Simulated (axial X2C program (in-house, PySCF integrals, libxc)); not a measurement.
Relativistic diatomic calculation, with input and output: LrS⁻

- system: LrS⁻, single determinant with Ω = 1 (not the lowest found). The distance is the PBE0 minimum at charge −1.
- method: expectation values, HF and Kohn-Sham, two-component X2C with atomic mean-field Coulomb and Gaunt terms, Lr dyall-cv3z, S dyall-av3z (cores contracted) (axial X2C program (in-house, PySCF integrals, libxc))

## Input file
```
{"zs": [103, 16], "q": -1, "bas": ["dyall-cv3z", "dyall-av3z"], "r0": 2.35, "levels": ["PBE0", "HF", "B3LYP", "TPSSh", "LDA"], "nst": 2}
```

The line is the task of a batch: nuclear charges, charge, bases, the levels to run, a first guess of the distance and further settings. This report covers the levels named above. The log is that of the reference distance.

Hardware: 1 thread of Arm Neoverse V1, 24 GiB of memory available, shared host.

The run was one of a batch that the task file lists, launched with:
```bash
python <driver script> task.json out
```

## The program's output
```
two-component X2C + atomic mean field  PBE0
basis functions 277  fitting functions 1306  grid points 5081
iter        total energy     max residual
   1     -38052.418601557     4.32e+01
   2     -38053.749377922     2.91e+01
   3     -38054.574709635     4.29e+00
   4     -38054.669771002     3.05e+00
   5     -38054.727410026     1.13e+00
   6     -38054.738108101     7.59e-01
   7     -38054.746017254     2.97e-01
   8     -38054.746913695     5.12e-01
   9     -38054.748479702     1.09e-01
  10     -38054.748522715     6.45e-02
  11     -38054.748565640     2.80e-02
  12     -38054.748570417     2.10e-02
  13     -38054.748573393     6.86e-03
  14     -38054.748573960     4.11e-03
  15     -38054.748574180     1.78e-03
  16     -38054.748574267     3.99e-03
  17     -38054.748574289     2.19e-03
  18     -38054.748574298     3.85e-04
  19     -38054.748574300     3.01e-04
  20     -38054.748574301     2.03e-04
  21     -38054.748574302     9.02e-05
  22     -38054.748574302     1.12e-04
  23     -38054.748574302     7.77e-05
  24     -38054.748574302     5.88e-05
  25     -38054.748574302     2.97e-05
  26     -38054.748574302     2.64e-05
  27     -38054.748574302     7.04e-06
converged
one-electron -52153.48453393  Coulomb 14410.85179522  exact exchange -155.13535995  xc functional -477.43641822  nuclear repulsion 366.42186706  atomic mean-field constant -45.96592449
```

## Expectation values by level of theory

| quantity | PBE0 | HF | B3LYP | TPSSh | LDA |
| --- | --- | --- | --- | --- | --- |
| effective field for an electron dipole moment (GV/cm) | −135 | −172 | −143 | −132 | −142 |
| field gradient at the first nucleus (a.u.) | −12.4 | −14.9 | −9.71 | −13.1 | −9.15 |
| field gradient at the second nucleus (a.u.) | 0.271 | −0.313 | 0.491 | 0.221 | 0.504 |
| A∥/gI, first nucleus (MHz) | 10200 | 12800 | 9680 | 10400 | 9680 |
| A∥/gI, second nucleus (MHz) | 99.1 | 81.3 | 116 | 96.5 | 111 |

Each column comes from one determinant with 2 or more unpaired spinors, which can mix states, in a basis with contracted cores. The levels disagree widely: the field gradient at the second nucleus runs from −0.313 to 0.504 a.u. They may not all have settled in the same state, and these values aren't reliable properties of the molecule.

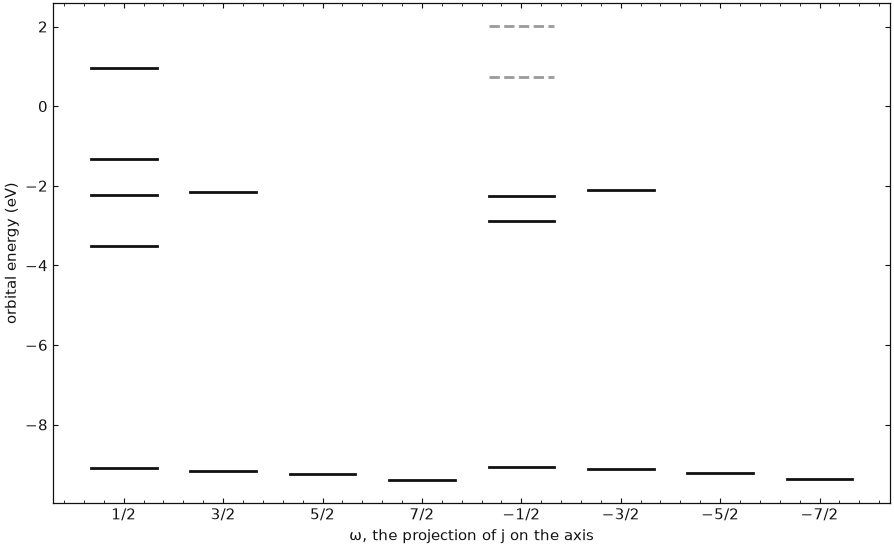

**Figure 1.** Orbital energies (PBE0) near the frontier at 2.38 Å, filled (solid) and empty (dashed). The highest filled spinor (1/2; 56 % Lr p, 35 % Lr d) lies at 0.95 eV, the lowest empty one (−1/2; 49 % Lr s, 15 % Lr d) at 0.73 eV. A filled level above zero is held only by the finite basis .

## Key numbers

- outcome: converged; the levels of theory disagree widely; a filled level lies above zero
- wall time: 15 s
- peak memory: 0.58 GiB

## Remarks

The highest filled level (PBE0, up to 0.95 eV) lies above zero. That is common for anions, where the functional's self-interaction leaves the outer electrons unbound; only the finite basis holds them, so such levels depend on it.
